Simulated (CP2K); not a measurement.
# NEXAFS of pyrazole from linear-response TDDFT, part 2 of 2

Wanted: line positions and strengths at the N K edge of pyrazole.

CP2K 2026.2; core excitations of pyrazole by linear-response TDDFT with core-valence separation.

So far. Step 2 (Geometry): The optimisation converged. Bond lengths (Å): C1–C2 1.414, C1–C5 1.386, C2–N3 1.342, N3–N4 1.353, N4–C5 1.364, C–H 1.083 to 1.086, N–H 1.013. Step 4 (GW2X correction, N K edge): Against PBEh(45%) in aug-cc-pVDZ, the leading lines move by +4.89 eV (N3, to 401.00) and +4.77 eV (N4, to 403.06).

## Step 5: Another functional, N K edge

Level of this step: core excitations by linear-response TDDFT with core-valence separation, all-electron GAPW, PBE0 (CP2K).

Changed: functional from PBEh(45%) to PBE0.

File run.inp:

```
&GLOBAL
  PROJECT mol
  RUN_TYPE ENERGY
  PRINT_LEVEL LOW
  PREFERRED_DIAG_LIBRARY SCALAPACK
&END GLOBAL
&FORCE_EVAL
  &DFT
    BASIS_SET_FILE_NAME EMSL_BASIS_SETS
    POTENTIAL_FILE_NAME POTENTIAL
    AUTO_BASIS RI_XAS MEDIUM
    CHARGE 0
    &MGRID
      CUTOFF 300
      REL_CUTOFF 50
      NGRIDS 5
    &END MGRID
    &QS
      METHOD GAPW
    &END QS
    &POISSON
      PERIODIC NONE
      PSOLVER WAVELET
    &END POISSON
    &SCF
      SCF_GUESS ATOMIC
      EPS_SCF 1.0E-07
      MAX_SCF 60
    &END SCF
    &XC
      &XC_FUNCTIONAL
        &HYB_GGA_XC_PBEH
        &END HYB_GGA_XC_PBEH
      &END XC_FUNCTIONAL
      &HF
        FRACTION 0.25
        &MEMORY
          MAX_MEMORY 6000
        &END MEMORY
      &END HF
    &END XC
    &XAS_TDP
      &DONOR_STATES
        DEFINE_EXCITED BY_INDEX
        ATOM_LIST 3 4
        STATE_TYPES 1s 1s
        N_SEARCH 5
        LOCALIZE
      &END DONOR_STATES
      TAMM_DANCOFF T
      N_EXCITED 30
      GRID N 150 200
      &KERNEL
        RI_REGION 3
        &XC_FUNCTIONAL
          &HYB_GGA_XC_PBEH
          &END HYB_GGA_XC_PBEH
        &END XC_FUNCTIONAL
        &EXACT_EXCHANGE
          FRACTION 0.25
        &END EXACT_EXCHANGE
      &END KERNEL
    &END XAS_TDP
    &LOCALIZE
    &END LOCALIZE
  &END DFT
  &SUBSYS
    &CELL
      ABC 13 13 13
      PERIODIC NONE
    &END CELL
    &TOPOLOGY
      &CENTER_COORDINATES
      &END CENTER_COORDINATES
    &END TOPOLOGY
    &COORD
      C     0.156918    1.002406    0.116764
      C     1.226971    0.094856   -0.062519
      N     0.796329   -1.168627   -0.196638
      N    -0.549344   -1.065797   -0.103101
      C    -0.982923    0.213603    0.086283
      H     0.205362    2.076269    0.250846
      H     2.292598    0.298327   -0.099677
      H    -1.110538   -1.906111   -0.175523
      H    -2.035372    0.455073    0.183564
    &END COORD
    &KIND C
      BASIS_SET aug-cc-pVDZ
      POTENTIAL ALL
    &END KIND
    &KIND N
      BASIS_SET aug-cc-pVDZ
      POTENTIAL ALL
    &END KIND
    &KIND H
      BASIS_SET aug-cc-pVDZ
      POTENTIAL ALL
    &END KIND
  &END SUBSYS
&END FORCE_EVAL
```

The run is started by

```bash
OMP_NUM_THREADS=4 cp2k.psmp -i run.inp -o run.out
```

Numbers of over 12 decimals in the logs are rounded to 6 here.

What it wrote:

```text
 [... SCF ...]
 Total energy:                                              -225.975258
 [...]
  # Start of calculations for donor state of type 1s for atom   3 of kind N
    The following localized MO(s) have been associated with the donor state(s)
    based on the overlap with the components of a minimal STO basis:
                                             Spin   MO index     overlap(sum)
                                                1          2          0.98981
[...]
Mulliken population analysis retricted to the associated MO(s) yields:
                                                  Spin  MO index     charge
                                                     1         1      0.989
    Calculations done:
    First singlet XAS excitation energy (eV):                391.361679
  !===========================================================================!
  !     End of TDDFPT driven X-rays absorption spectroscopy calculations      !
  !===========================================================================!
 ENERGY| Total FORCE_EVAL ( QS ) energy [hartree]           -225.975258
```

Elapsed: 34 s, on 4 threads of Arm Neoverse V2, shared host; peak memory 1.7 GiB.

Against PBEh(45%) in aug-cc-pVDZ, the leading lines move by -6.54 eV (N3, to 389.57) and -6.93 eV (N4, to 391.36); the strength of N3's goes from 0.0512 to 0.0414. The next line of N3 over the strength cut lies 2.46 eV higher, against 3.24.

## Step 6: GW2X on another functional, N K edge

Changed: functional from PBEh(45%) to PBE0 and GW2X switched on. The orbitals of the earlier run with this functional and basis are copied in, so most of the SCF is skipped.

File run.inp:

```
&GLOBAL
  PROJECT mol
  RUN_TYPE ENERGY
  PRINT_LEVEL LOW
  PREFERRED_DIAG_LIBRARY SCALAPACK
&END GLOBAL
&FORCE_EVAL
  &DFT
    BASIS_SET_FILE_NAME EMSL_BASIS_SETS
    POTENTIAL_FILE_NAME POTENTIAL
    AUTO_BASIS RI_XAS MEDIUM
    CHARGE 0
    &MGRID
      CUTOFF 300
      REL_CUTOFF 50
      NGRIDS 5
    &END MGRID
    &QS
      METHOD GAPW
    &END QS
    &POISSON
      PERIODIC NONE
      PSOLVER WAVELET
    &END POISSON
    &SCF
      SCF_GUESS RESTART
      EPS_SCF 1.0E-07
      MAX_SCF 60
    &END SCF
    &XC
      &XC_FUNCTIONAL
        &HYB_GGA_XC_PBEH
        &END HYB_GGA_XC_PBEH
      &END XC_FUNCTIONAL
      &HF
        FRACTION 0.25
        &MEMORY
          MAX_MEMORY 6000
        &END MEMORY
      &END HF
    &END XC
    &XAS_TDP
      &DONOR_STATES
        DEFINE_EXCITED BY_INDEX
        ATOM_LIST 3 4
        STATE_TYPES 1s 1s
        N_SEARCH 5
        LOCALIZE
      &END DONOR_STATES
      TAMM_DANCOFF T
      N_EXCITED 30
      GRID N 150 200
      &KERNEL
        RI_REGION 3
        &XC_FUNCTIONAL
          &HYB_GGA_XC_PBEH
          &END HYB_GGA_XC_PBEH
        &END XC_FUNCTIONAL
        &EXACT_EXCHANGE
          FRACTION 0.25
        &END EXACT_EXCHANGE
      &END KERNEL
      &GW2X
      &END GW2X
    &END XAS_TDP
    &LOCALIZE
    &END LOCALIZE
  &END DFT
  &SUBSYS
    &CELL
      ABC 13 13 13
      PERIODIC NONE
    &END CELL
    &TOPOLOGY
      &CENTER_COORDINATES
      &END CENTER_COORDINATES
    &END TOPOLOGY
    &COORD
      C     0.156918    1.002406    0.116764
      C     1.226971    0.094856   -0.062519
      N     0.796329   -1.168627   -0.196638
      N    -0.549344   -1.065797   -0.103101
      C    -0.982923    0.213603    0.086283
      H     0.205362    2.076269    0.250846
      H     2.292598    0.298327   -0.099677
      H    -1.110538   -1.906111   -0.175523
      H    -2.035372    0.455073    0.183564
    &END COORD
    &KIND C
      BASIS_SET aug-cc-pVDZ
      POTENTIAL ALL
    &END KIND
    &KIND N
      BASIS_SET aug-cc-pVDZ
      POTENTIAL ALL
    &END KIND
    &KIND H
      BASIS_SET aug-cc-pVDZ
      POTENTIAL ALL
    &END KIND
  &END SUBSYS
&END FORCE_EVAL
```

What it wrote:

```text
 [... SCF ...]
 Total energy:                                              -225.975258
 [...]
  # Start of calculations for donor state of type 1s for atom   3 of kind N
    The following localized MO(s) have been associated with the donor state(s)
    based on the overlap with the components of a minimal STO basis:
                                             Spin   MO index     overlap(sum)
                                                1          2          0.98981
[...]
4                        0.000039
      Final GW2X shift for this donor MO (eV):  13.294518
    Calculations done:
    First singlet XAS excitation energy (eV):                404.656198
    Ionization potentials for XPS (GW2X):                    407.218264
  !===========================================================================!
  !     End of TDDFPT driven X-rays absorption spectroscopy calculations      !
  !===========================================================================!
 ENERGY| Total FORCE_EVAL ( QS ) energy [hartree]           -224.804270
```

Elapsed: 13 s, on 4 threads; peak memory 1.7 GiB.

The closing ENERGY line (-224.804 Ha) differs from the SCF total energy (-225.975 Ha); it is printed after the GW2X step and isn't used here.

Against PBEh(45%) in aug-cc-pVDZ, the leading lines move by +6.85 eV (N3, to 402.96) and +6.37 eV (N4, to 404.66). The next line of N3 over the strength cut lies 2.46 eV higher, against 3.24.

| atom | GW2X shift (eV) | core ionisation energy (eV) | leading line (eV) | term value (eV) |
| --- | --- | --- | --- | --- |
| N3 | 13.39 | 405.74 | 402.96 | 2.78 |
| N4 | 13.29 | 407.22 | 404.66 | 2.56 |

## Step 7: Another basis, N K edge

Changed: basis from aug-cc-pVDZ to pc-2.

File run.inp:

```
&GLOBAL
  PROJECT mol
  RUN_TYPE ENERGY
  PRINT_LEVEL LOW
  PREFERRED_DIAG_LIBRARY SCALAPACK
&END GLOBAL
&FORCE_EVAL
  &DFT
    BASIS_SET_FILE_NAME EMSL_BASIS_SETS
    POTENTIAL_FILE_NAME POTENTIAL
    AUTO_BASIS RI_XAS MEDIUM
    CHARGE 0
    &MGRID
      CUTOFF 300
      REL_CUTOFF 50
      NGRIDS 5
    &END MGRID
    &QS
      METHOD GAPW
    &END QS
    &POISSON
      PERIODIC NONE
      PSOLVER WAVELET
    &END POISSON
    &SCF
      SCF_GUESS ATOMIC
      EPS_SCF 1.0E-07
      MAX_SCF 60
    &END SCF
    &XC
      &XC_FUNCTIONAL
        &HYB_GGA_XC_PBEH
          _BETA 0.45
        &END HYB_GGA_XC_PBEH
      &END XC_FUNCTIONAL
      &HF
        FRACTION 0.45
        &MEMORY
          MAX_MEMORY 6000
        &END MEMORY
      &END HF
    &END XC
    &XAS_TDP
      &DONOR_STATES
        DEFINE_EXCITED BY_INDEX
        ATOM_LIST 3 4
        STATE_TYPES 1s 1s
        N_SEARCH 5
        LOCALIZE
      &END DONOR_STATES
      TAMM_DANCOFF T
      N_EXCITED 30
      GRID N 150 200
      &KERNEL
        RI_REGION 3
        &XC_FUNCTIONAL
          &HYB_GGA_XC_PBEH
            _BETA 0.45
          &END HYB_GGA_XC_PBEH
        &END XC_FUNCTIONAL
        &EXACT_EXCHANGE
          FRACTION 0.45
        &END EXACT_EXCHANGE
      &END KERNEL
    &END XAS_TDP
    &LOCALIZE
    &END LOCALIZE
  &END DFT
  &SUBSYS
    &CELL
      ABC 13 13 13
      PERIODIC NONE
    &END CELL
    &TOPOLOGY
      &CENTER_COORDINATES
      &END CENTER_COORDINATES
    &END TOPOLOGY
    &COORD
      C     0.156918    1.002406    0.116764
      C     1.226971    0.094856   -0.062519
      N     0.796329   -1.168627   -0.196638
      N    -0.549344   -1.065797   -0.103101
      C    -0.982923    0.213603    0.086283
      H     0.205362    2.076269    0.250846
      H     2.292598    0.298327   -0.099677
      H    -1.110538   -1.906111   -0.175523
      H    -2.035372    0.455073    0.183564
    &END COORD
    &KIND C
      BASIS_SET pc-2
      POTENTIAL ALL
    &END KIND
    &KIND N
      BASIS_SET pc-2
      POTENTIAL ALL
    &END KIND
    &KIND H
      BASIS_SET pc-2
      POTENTIAL ALL
    &END KIND
  &END SUBSYS
&END FORCE_EVAL
```

What it wrote:

```text
 [... SCF ...]
 Total energy:                                              -226.037445
 [...]
  # Start of calculations for donor state of type 1s for atom   3 of kind N
    The following localized MO(s) have been associated with the donor state(s)
    based on the overlap with the components of a minimal STO basis:
                                             Spin   MO index     overlap(sum)
                                                1          2          0.99868
[...]
Mulliken population analysis retricted to the associated MO(s) yields:
                                                  Spin  MO index     charge
                                                     1         1      1.000
    Calculations done:
    First singlet XAS excitation energy (eV):                397.893707
  !===========================================================================!
  !     End of TDDFPT driven X-rays absorption spectroscopy calculations      !
  !===========================================================================!
 ENERGY| Total FORCE_EVAL ( QS ) energy [hartree]           -226.037445
```

Elapsed: 45 s, on 4 threads; peak memory 2.4 GiB; 2 min of CPU time.

Against PBEh(45%) in aug-cc-pVDZ, the leading lines move by -0.42 eV (N3, to 395.69) and -0.40 eV (N4, to 397.89); the strength of N3's goes from 0.0512 to 0.0541. The next line of N3 over the strength cut lies 3.72 eV higher, against 3.24.

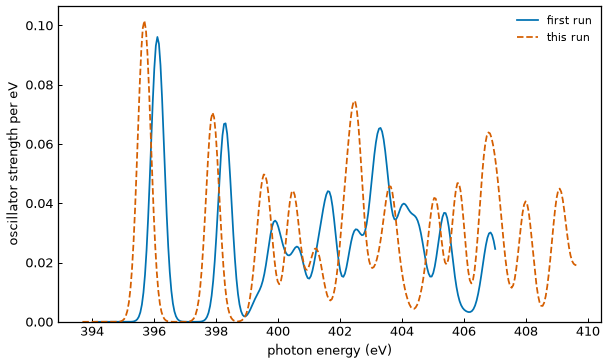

This run beside the first.

## Step 8: The N K edge level by level

| level | exact exchange (%) | N3 (eV) | N4 (eV) |
| --- | --- | --- | --- |
| PBE0 | 25 | 389.57 | 391.36 |
| PBEh(45%) | 45 | 396.11 | 398.29 |
| PBE0 + GW2X | 25 | 402.96 | 404.66 |
| PBEh(45%) + GW2X | 45 | 401.00 | 403.06 |

Leading lines.

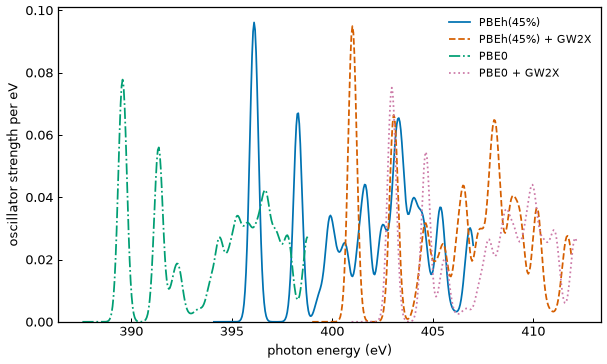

The spectrum at each level.

## Step 9: Results

```yaml
n_1s_ionisation_energy_pbeh_45_gw2x: N3 405.96 and N4 407.38 eV
n_k_edge_leading_lines_pbeh_45_gw2x: N3 401.00 eV and N4 403.06 eV
```

With GW2X the ionisation energy of N3 follows the functional less (405.74 and 405.96 eV) than the term value does (2.78 and 4.96 eV). At the N K edge the leading line of N3 moves from 389.6 eV (PBE0) to 396.1 eV (PBEh(45%)); with GW2X it lies at 403.0 eV (PBE0) and 401.0 eV (PBEh(45%)). At PBEh(45%) + GW2X the leading lines run from N3 (bonded to C and N) to N4 (bonded to C, N and H) over 2.06 eV. Lines are vertical, at one geometry, with no vibrational structure. GW2X ionisation energies and lines can be off by 1 to 2 eV either way, and a good line position may hide errors that cancel. These values hold no scalar relativity, about 0.2 eV for N 1s. Rydberg lines, and the discretised continuum above threshold, depend on the basis and the box.

[Banner, clock and machine lines of the logs are left out without a mark of their own.]

[Logs are printed without paths, hosts, clocks, repeated set-up lines and the standing remarks that a program may print on its own settings, such as how far it seeks lower states.]

[Hosts, paths, dates, database ids (printed as entryN), source tags and the programs' standing remarks are cut or masked in the printed files.]
